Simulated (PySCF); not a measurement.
**Run report: C₆H₁₀, geometry relaxation (part 1 of 3)**

System: C₆H₁₀ (1-Butyne, 3,3-dimethyl-), SMILES C#CC(C)(C)C.
Method: HF/3-21G, RHF (PySCF 2.14.0).

The geometry comes from this level: GFN2-xTB symmetrised. Figures and captions count atoms from 1; the log counts them from 0 in places.

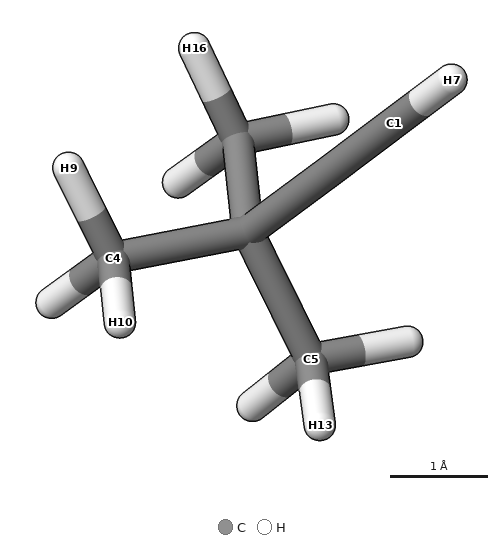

Figure 1. The starting structure (stick view, seen at a tilt; atoms are numbered from 1 in the order of the input). Bond lengths as drawn: C–C 1.20 to 1.53 Å and C–H 1.05 to 1.09 Å.

## Input file (input.py)
```python
from pyscf import gto, scf, symm
from pyscf.hessian import thermo
from pyscf.geomopt.geometric_solver import kernel as optimise

molecule = gto.Mole()
molecule.atom = '''
C      0.351875     1.409711    -1.773941
C      0.165225     0.670101    -0.852211
C     -0.054165    -0.219939     0.280649
C      0.617342     0.371433     1.522927
C      0.553989    -1.590405    -0.045699
C     -1.564226    -0.359167     0.512423
H      0.513345     2.055981    -2.584111
H      0.462997    -0.282320     2.379038
H      0.199626     1.349722     1.751731
H      1.686889     0.485074     1.359878
H      0.091083    -2.011502    -0.935800
H      0.398630    -2.275594     0.785278
H      1.622918    -1.498349    -0.226384
H     -2.050460    -0.766623    -0.371569
H     -1.753644    -1.024635     1.352313
H     -2.005971     0.611047     0.729973
'''
molecule.max_memory = 1860
molecule.basis = '3-21g'
molecule.verbose = 3
molecule.charge = 0
molecule.build()

mf = scf.RHF(molecule)
mf.conv_tol = 1e-10
converged, mol_eq = optimise(mf, maxsteps=80)
print('converged:', converged)
print(mol_eq.tostring())

mf.reset(mol_eq)
molecule = mol_eq
mf.kernel()
etot = mf.e_tot
print('E(%s) = %.9f' % ('HF', etot))
hess = mf.Hessian().kernel()
modes = thermo.harmonic_analysis(molecule, hess)
thermo.dump_normal_mode(molecule, modes)
symm.geom.TOLERANCE = 1e-3  # for the symmetry number
th = thermo.thermo(mf, modes['freq_au'], 298.15, 101325)
thermo.dump_thermo(molecule, th)
```

Hardware: 1 thread of Arm Neoverse V1, 24 GiB of memory available, shared host.

Launched with:
```bash
OMP_NUM_THREADS=1 python input.py
```

## Log
```
#|     Arguments passed to driver run_optimizer():      |#
customengine              <pyscf.geomopt.geometric_solver.PySCFEngine object>
maxiter                   80
----------------------------------------------------------
Custom engine selected.
Bonds will be generated from interatomic distances less than 1.20 times sum of covalent radii
48 internal coordinates being used (instead of 48 Cartesians)
Internal coordinate system (atoms numbered from 1):
Distance 1-2
Distance 1-7
Distance 2-3
Distance 3-4
Distance 3-5
Distance 3-6
Distance 4-8
Distance 4-9
Distance 4-10
Distance 5-11
Distance 5-12
Distance 5-13
Distance 6-14
Distance 6-15
Distance 6-16
Angle 2-3-4
Angle 2-3-5
Angle 2-3-6
Angle 4-3-5
Angle 4-3-6
Angle 5-3-6
Angle 3-4-8
Angle 3-4-9
Angle 3-4-10
Angle 8-4-9
Angle 8-4-10
Angle 9-4-10
Angle 3-5-11
Angle 3-5-12
Angle 3-5-13
Angle 11-5-12
Angle 11-5-13
Angle 12-5-13
Angle 3-6-14
Angle 3-6-15
Angle 3-6-16
Angle 14-6-15
Angle 14-6-16
Angle 15-6-16
LinearAngleX 2-1-7
LinearAngleY 2-1-7
LinearAngleX 1-2-3
LinearAngleY 1-2-3
Dihedral 2-3-4-8
Dihedral 2-3-4-9
Dihedral 2-3-4-10
Dihedral 5-3-4-8
Dihedral 5-3-4-9
Dihedral 5-3-4-10
Dihedral 6-3-4-8
Dihedral 6-3-4-9
Dihedral 6-3-4-10
Dihedral 2-3-5-11
Dihedral 2-3-5-12
Dihedral 2-3-5-13
Dihedral 4-3-5-11
Dihedral 4-3-5-12
Dihedral 4-3-5-13
Dihedral 6-3-5-11
Dihedral 6-3-5-12
Dihedral 6-3-5-13
Dihedral 2-3-6-14
Dihedral 2-3-6-15
Dihedral 2-3-6-16
Dihedral 4-3-6-14
Dihedral 4-3-6-15
Dihedral 4-3-6-16
Dihedral 5-3-6-14
Dihedral 5-3-6-15
Dihedral 5-3-6-16
Translation-X 1-16
Translation-Y 1-16
Translation-Z 1-16
Rotation-A 1-16
Rotation-B 1-16
Rotation-C 1-16
<class 'geometric.internal.Distance'> : 15
<class 'geometric.internal.Angle'> : 24
<class 'geometric.internal.LinearAngle'> : 4
<class 'geometric.internal.Dihedral'> : 27
<class 'geometric.internal.TranslationX'> : 1
<class 'geometric.internal.TranslationY'> : 1
<class 'geometric.internal.TranslationZ'> : 1
<class 'geometric.internal.RotationA'> : 1
<class 'geometric.internal.RotationB'> : 1
<class 'geometric.internal.RotationC'> : 1
> ===== Optimization Info: ====
> Job type: Energy minimization
> Maximum number of optimization cycles: 80
> Initial / maximum trust radius (Angstrom): 0.100 / 0.300
> Convergence Criteria:
> Will converge when all 5 criteria are reached:
>  |Delta-E| < 1.00e-06
>  RMS-Grad  < 3.00e-04
>  Max-Grad  < 4.50e-04
>  RMS-Disp  < 1.20e-03
>  Max-Disp  < 1.80e-03
> === End Optimization Info ===

Geometry optimization cycle 1
Cartesian coordinates (Angstrom)
 Atom        New coordinates             dX        dY        dZ
   C   0.351875   1.409711  -1.773941    0.000000  0.000000  0.000000
   C   0.165225   0.670101  -0.852211    0.000000  0.000000  0.000000
   C  -0.054165  -0.219939   0.280649    0.000000  0.000000  0.000000
   C   0.617342   0.371433   1.522927    0.000000  0.000000  0.000000
   C   0.553989  -1.590405  -0.045699    0.000000  0.000000  0.000000
   C  -1.564226  -0.359167   0.512423    0.000000  0.000000  0.000000
   H   0.513345   2.055981  -2.584111    0.000000  0.000000  0.000000
   H   0.462997  -0.282320   2.379038    0.000000  0.000000  0.000000
   H   0.199626   1.349722   1.751731    0.000000  0.000000  0.000000
   H   1.686889   0.485074   1.359878    0.000000  0.000000  0.000000
   H   0.091083  -2.011502  -0.935800    0.000000  0.000000  0.000000
   H   0.398630  -2.275594   0.785278    0.000000  0.000000  0.000000
   H   1.622918  -1.498349  -0.226384    0.000000  0.000000  0.000000
   H  -2.050460  -0.766623  -0.371569    0.000000  0.000000  0.000000
   H  -1.753644  -1.024635   1.352313    0.000000  0.000000 -0.000000
   H  -2.005971   0.611047   0.729973    0.000000  0.000000 -0.000000

WARN: Mole.unit (angstrom) is changed to Bohr

converged SCF energy = -231.687809509614
--------------- RHF_Scanner gradients ---------------
         x                y                z
0 C     0.0032643293     0.0118091246    -0.0136336817
1 C    -0.0056418971    -0.0197358605     0.0216344437
2 C     0.0021578885     0.0050128954    -0.0015129475
3 C    -0.0047588360    -0.0052145588    -0.0072839597
4 C    -0.0039911678     0.0077203666     0.0025489401
5 C     0.0091318410     0.0000870594    -0.0009027120
6 H    -0.0002422066    -0.0008256067     0.0009919551
7 H    -0.0002517473    -0.0012750926     0.0017893161
8 H    -0.0011851582     0.0029741164     0.0002082717
9 H     0.0029135041     0.0005147910    -0.0008304929
10 H    -0.0011670908    -0.0010574363    -0.0028893751
11 H    -0.0003279403    -0.0013339126     0.0016326507
12 H     0.0029926275     0.0005687335    -0.0008325333
13 H    -0.0014651113    -0.0008915307    -0.0028140746
14 H    -0.0003578120    -0.0013212662     0.0016413591
15 H    -0.0010712231     0.0029681776     0.0002528404
----------------------------------------------
cycle 1: E = -231.68780951  dE = -231.688  norm(grad) = 0.0400467
Step    0 : Gradient = 1.001e-02/2.982e-02 (rms/max) Energy = -231.6878095096
Hessian Eigenvalues: 2.30000e-02 2.30000e-02 2.30000e-02 ... 3.73065e-01 4.00346e-01 1.06637e+00

Geometry optimization cycle 2
Cartesian coordinates (Angstrom)
 Atom        New coordinates             dX        dY        dZ
   C   0.355006   1.420571  -1.785542    0.003131  0.010860 -0.011601
   C   0.170950   0.687861  -0.868704    0.005725  0.017760 -0.016493
   C  -0.054047  -0.217283   0.274416    0.000118  0.002656 -0.006233
   C   0.622073   0.376612   1.529807    0.004731  0.005179  0.006880
   C   0.557806  -1.599967  -0.048148    0.003817 -0.009562 -0.002449
   C  -1.574587  -0.360409   0.513756   -0.010361 -0.001242  0.001333
   H   0.516136   2.066637  -2.598186    0.002791  0.010656 -0.014075
   H   0.464870  -0.279183   2.379576    0.001873  0.003137  0.000538
   H   0.206670   1.349321   1.763816    0.007044 -0.000401  0.012085
   H   1.688135   0.488162   1.373195    0.001246  0.003088  0.013317
   H   0.096726  -2.023852  -0.931828    0.005643 -0.012350  0.003972
   H   0.399362  -2.278493   0.783498    0.000732 -0.002899 -0.001780
   H   1.623126  -1.513845  -0.224656    0.000208 -0.015496  0.001728
   H  -2.061518  -0.769180  -0.363142   -0.011058 -0.002557  0.008427
   H  -1.756916  -1.025145   1.351615   -0.003272 -0.000510 -0.000698
   H  -2.018338   0.602730   0.735025   -0.012367 -0.008317  0.005052
converged SCF energy = -231.688448447389
--------------- RHF_Scanner gradients ---------------
         x                y                z
0 C    -0.0003754247    -0.0021423124     0.0033283183
1 C     0.0004122438     0.0024221191    -0.0039037789
2 C     0.0005261311     0.0011046273    -0.0001756105
3 C    -0.0004656262    -0.0006109341    -0.0004436515
4 C    -0.0003031907    -0.0000725003     0.0003596441
5 C     0.0002682980    -0.0003704935     0.0002115343
6 H    -0.0000027171     0.0001554003    -0.0003357593
7 H     0.0003069009     0.0004494810     0.0001924537
8 H     0.0004849395    -0.0000016731     0.0004054987
9 H    -0.0000613525     0.0003114808     0.0005347196
10 H     0.0004361457    -0.0002922183     0.0001342489
11 H     0.0003197706    -0.0004351163    -0.0003631779
12 H    -0.0000829752    -0.0005186595    -0.0001408120
13 H    -0.0003736418     0.0001846095     0.0003530054
14 H    -0.0006284470     0.0001233984    -0.0001163005
15 H    -0.0004610544    -0.0003072087    -0.0000403324
----------------------------------------------
cycle 2: E = -231.688448447  dE = -0.000638938  norm(grad) = 0.0065711
Step    1 : Displace = 1.341e-02/2.490e-02 (rms/max) Trust = 1.000e-01 (=) Grad = 1.643e-03/4.613e-03 (rms/max) E (change) = -231.6884484474 (-6.389e-04) Quality = 0.868
Hessian Eigenvalues: 2.29995e-02 2.30000e-02 2.30000e-02 ... 3.79861e-01 4.01407e-01 1.12994e+00

Geometry optimization cycle 3
Cartesian coordinates (Angstrom)
 Atom        New coordinates             dX        dY        dZ
   C   0.354314   1.419374  -1.785558   -0.000692 -0.001197 -0.000016
   C   0.170985   0.687052  -0.866494    0.000035 -0.000808  0.002211
   C  -0.054356  -0.218306   0.275398   -0.000310 -0.001023  0.000983
   C   0.621454   0.375445   1.530011   -0.000619 -0.001167  0.000204
   C   0.557446  -1.598783  -0.047835   -0.000360  0.001184  0.000314
   C  -1.573389  -0.360208   0.513702    0.001198  0.000200 -0.000054
   H   0.515233   2.064854  -2.598228   -0.000903 -0.001782 -0.000042
   H   0.462453  -0.282612   2.377868   -0.002417 -0.003429 -0.001708
   H   0.203503   1.347676   1.761502   -0.003167 -0.001645 -0.002313
   H   1.687271   0.485271   1.370381   -0.000864 -0.002891 -0.002814
   H   0.094533  -2.020591  -0.931692   -0.002193  0.003262  0.000136
   H   0.397021  -2.274552   0.785659   -0.002340  0.003941  0.002161
   H   1.622730  -1.509470  -0.223047   -0.000397  0.004375  0.001610
   H  -2.057928  -0.769365  -0.364493    0.003590 -0.000185 -0.001351
   H  -1.751909  -1.025559   1.351889    0.005007 -0.000414  0.000275
   H  -2.013907   0.604310   0.735430    0.004431  0.001580  0.000405
converged SCF energy = -231.688477894377
--------------- RHF_Scanner gradients ---------------
         x                y                z
0 C     0.0000900393    -0.0000070278     0.0003815136
1 C    -0.0000957064     0.0000670045    -0.0005708398
2 C     0.0001173353     0.0001132271     0.0002940305
3 C    -0.0001301870    -0.0001844922    -0.0001010643
4 C    -0.0000718402    -0.0000927051     0.0001089026
5 C     0.0000167109    -0.0001321265     0.0000821126
6 H    -0.0000325760    -0.0000344342    -0.0000457721
7 H    -0.0000035028     0.0000152688    -0.0000426632
8 H     0.0000245392     0.0000131001    -0.0000034516
9 H     0.0000015329     0.0000296597     0.0000011812
10 H     0.0000118799     0.0000461391    -0.0000067958
11 H    -0.0000150692     0.0000697900    -0.0000178603
12 H     0.0000006627     0.0000193570    -0.0000157584
13 H     0.0000263998     0.0000362223    -0.0000106709
14 H     0.0000546673     0.0000275637    -0.0000364448
15 H     0.0000051143     0.0000134534    -0.0000164194
----------------------------------------------
cycle 3: E = -231.688477894  dE = -2.9447e-05  norm(grad) = 0.000861198
Step    2 : Displace = 3.531e-03/5.068e-03 (rms/max) Trust = 1.414e-01 (+) Grad = 2.153e-04/5.827e-04 (rms/max) E (change) = -231.6884778944 (-2.945e-05) Quality = 1.009
Hessian Eigenvalues: 2.29914e-02 2.30000e-02 2.30000e-02 ... 3.74005e-01 4.01296e-01 1.09846e+00

Geometry optimization cycle 4
Cartesian coordinates (Angstrom)
 Atom        New coordinates             dX        dY        dZ
   C   0.353904   1.418696  -1.785672   -0.000410 -0.000678 -0.000114
   C   0.171147   0.687051  -0.865742    0.000162 -0.000002  0.000752
   C  -0.054381  -0.218462   0.275620   -0.000024 -0.000156  0.000222
   C   0.621609   0.375529   1.530484    0.000155  0.000084  0.000473
   C   0.557797  -1.598763  -0.048194    0.000351  0.000020 -0.000359
   C  -1.573660  -0.359842   0.513549   -0.000271  0.000367 -0.000154
   H   0.514753   2.064019  -2.598455   -0.000480 -0.000835 -0.000228
   H   0.462670  -0.282487   2.378470    0.000217  0.000125  0.000602
   H   0.203464   1.347703   1.761850   -0.000039  0.000027  0.000348
   H   1.687413   0.485208   1.370710    0.000142 -0.000063  0.000330
   H   0.094964  -2.020566  -0.932129    0.000431  0.000025 -0.000437
   H   0.397681  -2.275110   0.784998    0.000660 -0.000558 -0.000661
   H   1.623065  -1.509158  -0.223307    0.000335  0.000312 -0.000261
   H  -2.058250  -0.768921  -0.364688   -0.000322  0.000444 -0.000195
   H  -1.752866  -1.025170   1.351712   -0.000957  0.000389 -0.000177
   H  -2.013857   0.604808   0.735290    0.000050  0.000498 -0.000140
converged SCF energy = -231.6884786852
--------------- RHF_Scanner gradients ---------------
         x                y                z
0 C     0.0000901019     0.0001733160    -0.0000248253
1 C    -0.0001028244    -0.0001973635     0.0000186425
2 C     0.0000517884     0.0000664735     0.0000843629
3 C    -0.0000126380    -0.0000060909    -0.0000387456
4 C     0.0000012977    -0.0000318148    -0.0000072633
5 C    -0.0000224732    -0.0000133360    -0.0000014711
6 H    -0.0000198506    -0.0000290634    -0.0000130737
7 H    -0.0000037382    -0.0000044097    -0.0000050831
8 H     0.0000019387     0.0000105524     0.0000043660
9 H     0.0000084807     0.0000065450     0.0000018005
10 H     0.0000045886     0.0000013942    -0.0000072049
11 H    -0.0000070618     0.0000146236    -0.0000015847
12 H     0.0000052401    -0.0000022869    -0.0000005190
13 H    -0.0000036390     0.0000064753    -0.0000055471
14 H     0.0000136716     0.0000012899    -0.0000067602
15 H    -0.0000048823     0.0000036955     0.0000029061
----------------------------------------------
cycle 4: E = -231.688478685  dE = -7.90822e-07  norm(grad) = 0.00032981
```

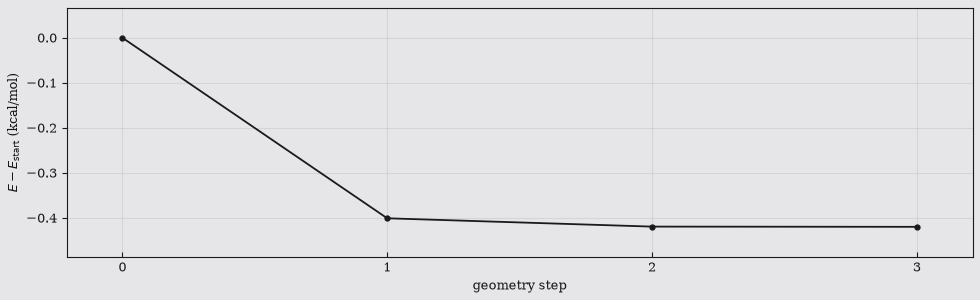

Figure 2. Progress of the relaxation, step by step (steps are counted from 0).

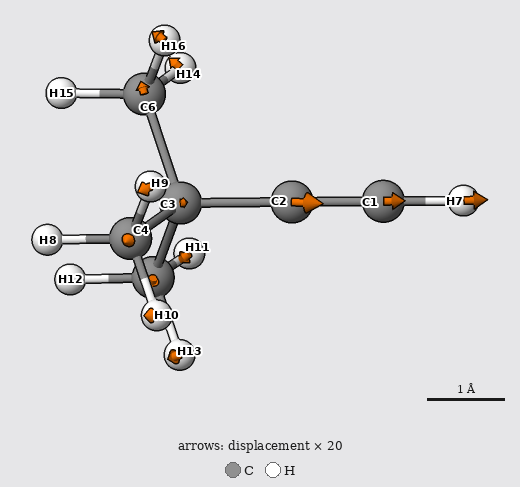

Figure 3. The starting structure with the displacements as orange arrows, magnified 20 times (ball-and-stick view, seen on its broad side). The two geometries are laid on each other by the best rigid fit. C2 moves most after the best rigid fit: 0.022 Å. By element the largest moves are C 0.022 Å, H 0.017 Å. Among the contacts that change: C2–C3 1.457 → 1.474 Å, C3–C4 1.531 → 1.544 Å, C1–C2 1.196 → 1.190 Å, C4–H10 1.088 → 1.083 Å. The energy falls by 0.42 kcal/mol in 3 geometry steps. The largest force component goes from 1.1 to 0.01 eV/Å. (Atoms are counted from 1 in the order of the input.)

```
Step    3 : Displace = 6.733e-04/1.088e-03 (rms/max) Trust = 2.000e-01 (+) Grad = 8.245e-05/2.233e-04 (rms/max) E (change) = -231.6884786852 (-7.908e-07) Quality = 1.199
Hessian Eigenvalues: 2.29914e-02 2.30000e-02 2.30000e-02 ... 3.74005e-01 4.01296e-01 1.09846e+00
Converged! =D

converged: True
C           0.35390425        1.41869593       -1.78567222
C           0.17114719        0.68705077       -0.86574202
C          -0.05438074       -0.21846184        0.27562014
C           0.62160911        0.37552900        1.53048429
C           0.55779694       -1.59876285       -0.04819401
C          -1.57365962       -0.35984174        0.51354859
H           0.51475280        2.06401888       -2.59845546
H           0.46267009       -0.28248699        2.37846973
H           0.20346414        1.34770292        1.76185013
H           1.68741252        0.48520810        1.37071036
H           0.09496385       -2.02056593       -0.93212910
H           0.39768097       -2.27510988        0.78499785
H           1.62306451       -1.50915803       -0.22330741
H          -2.05825025       -0.76892123       -0.36468838
H          -1.75286579       -1.02517008        1.35171232
H          -2.01385696        0.60480797        0.73529018
converged SCF energy = -231.688478685209
E(HF) = -231.688478685
Mode                                 0                   1                   2
Irrep
Freq [cm^-1]                      218.8422            218.9036            264.4094
Reduced mass [au]                   2.5870              2.5862              1.0136
Force const [Dyne/A]                0.0730              0.0730              0.0418
Char temp [K]                     314.8652            314.9536            380.4262
Normal mode                   x     y     z       x     y     z       x     y     z
       0   C                -0.13  0.07  0.03    0.08  0.09  0.09    0.00 -0.00 -0.00
       1   C                 0.04 -0.03 -0.01   -0.03 -0.03 -0.03   -0.00  0.00  0.00
       2   C                 0.05 -0.03 -0.01   -0.03 -0.04 -0.03   -0.00  0.00  0.00
```

Time and hardware: the PySCF run behind this (16 atoms in its input) took 48 s on one thread of Arm Neoverse V1. The machine was shared with other jobs, which can slow a run.
